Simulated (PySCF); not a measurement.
```xyz
19

W    -0.0997    0.0478   -1.0045
C     0.0106    0.1445    1.2035
C     0.6127   -0.9412    2.0380
N    -0.4398    1.1551    1.9132
H     0.0519   -1.8744    1.8760
H     1.6371   -1.1434    1.6907
H     0.6361   -0.7230    3.1209
H    -0.8718    1.9527    1.4586
H    -0.3771    1.1833    2.9302
C    -0.1822   -0.0580   -3.0481
O    -0.2280   -0.1133   -4.1941
C     1.9595    0.1498   -1.0466
O     3.1050    0.1970   -1.0385
C    -2.1543   -0.0520   -0.8688
O    -3.2957   -0.1001   -0.7698
C    -0.2175    2.0927   -1.1301
O    -0.2940    3.2374   -1.2028
C     0.0121   -2.0081   -0.9348
O     0.0724   -3.1535   -0.9085
```

Geometry: PBE0-D3(BJ)/def2-SVP; core potentials replace the inner electrons of W.

Computed with CAM-B3LYP/def2-SVPD, SCF density, gas phase, scalar-relativistic core potentials on the heavy atoms (PySCF).

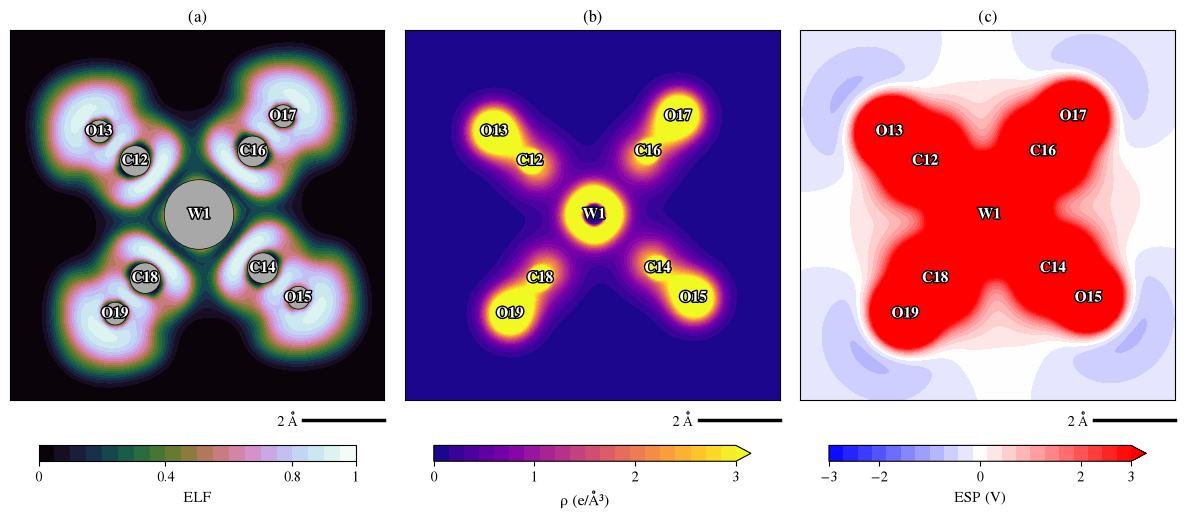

C$_{7}$H$_{5}$NO$_{5}$W (W(C(NH2)Me)(CO)5). (a) electron localisation function; (b) electron density; (c) molecular electrostatic potential on the plane of atoms C12, W1 and C18. Grey discs cover the atomic cores in the ELF map.

**Read the bonding off the picture.**

- The plane passes through W, C and O nuclei.
- C–O (1.15 Å): ρ at the midpoint is about 3.9 e/Å³; the ELF peaks at about 0.85 between the atoms; a short, multiple covalent bond.
- C–W (2.06 Å): ρ is about 0.72 e/Å³ halfway; the ELF peaks at about 0.95 in the valence shell of C, 0.6 Å from its nucleus, and is about 0.15 at the midpoint.
- The ELF also peaks beside O19, O15, O13 and O17, away from the bonds: lone-pair regions.
- Outside the dense part of the molecule the potential is most negative (−0.8 V) near O19.

Time and hardware: the TDDFT CAM-B3LYP/def2-SVPD run behind this (19 atoms in its input) took 1.8 min of wall time on 2 threads of Intel Xeon 6975P-C, with a peak memory of 3 GiB. The host was shared, so the time is rough.
